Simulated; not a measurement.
## Twisted h-AlN/h-SiC alternating trilayer, 38.21° (42 atoms): a reference run and its variants

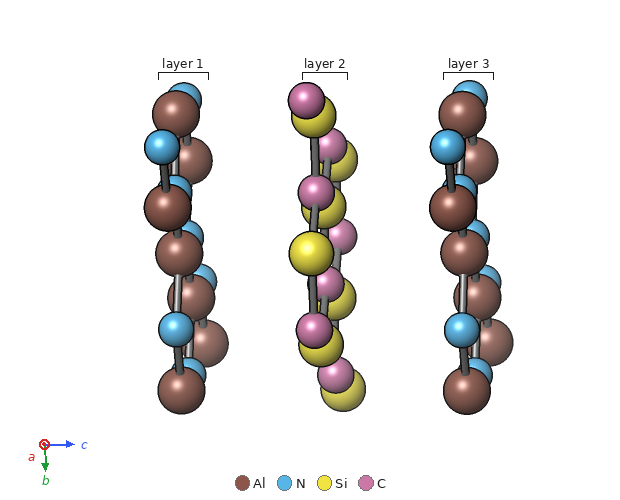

The cell (aluminium brown, nitrogen blue, silicon yellow, carbon pink).

The cell holds 42 atoms: 14 Al, 14 N, 7 Si and 7 C. Its edges and angles: a = 8.242 Å, b = 8.242 Å, c = 20.350 Å, α = 90.0°, β = 90.0°, γ = 120.0°. It derives from AlN and SiC. h-AlN (a = 3.13 Å) under h-SiC (a = 3.1 Å), alternating trilayer, commensurate cell of 7 unit cells a layer, twist 38.21 deg, both strained to the mean lattice constant; facing planes 3.16, 3.19 Å apart; 14 Å of vacuum; layers as built, displaced by a Gaussian of 0.01 Å. Regions: layer 1, 14 atoms (7 Al and 7 N); layer 2, 14 atoms (7 Si and 7 C); layer 3, 14 atoms (7 Al and 7 N). Vacuum lies along c.

Geometry: as in the input.

Reference run: Kohn-Sham DFT, PBE+D3(BJ), PAW (set soft_2), plane waves, cutoff 420 eV, k-mesh 2×2×1, fixed occupations.

| Quantity | Value |
| --- | --- |
| r.m.s. force component | 0.3557 eV/Å |
| gap (highest filled to lowest empty level) | 1.462 eV |
| SCF cycles | 8 |
| time | 2.2 min on 4 threads of Arm Neoverse V2, shared host |

Variants, in no order:
A. k-mesh 3×3×1
B. charge +1 (smearing 0.025 eV, spin polarised)
C. dispersion off
D. isolated slab (cell lengthened by the program)
E. cutoff 300 eV

Q: Order the variants from the smallest to the largest r.m.s. change of the forces.

D, A, E, C, B.

```tsv
variant	Δ force, r.m.s. (meV/Å)	share of r.m.s. force (%)
D. isolated slab (cell lengthened by the program)	1.34	0.378
A. k-mesh 3×3×1	3.10	0.872
E. cutoff 300 eV	11.8	3.31
C. dispersion off	33.6	9.43
B. charge +1 (smearing 0.025 eV, spin polarised)	155	43.5
```

[Logs are printed without paths, hosts, clocks, repeated set-up lines and the standing remarks that a program may print on its own settings, such as how far it seeks lower states.]

[Hosts, paths, dates, database ids (printed as entryN), source tags and the programs' standing remarks are cut or masked in the printed files.]
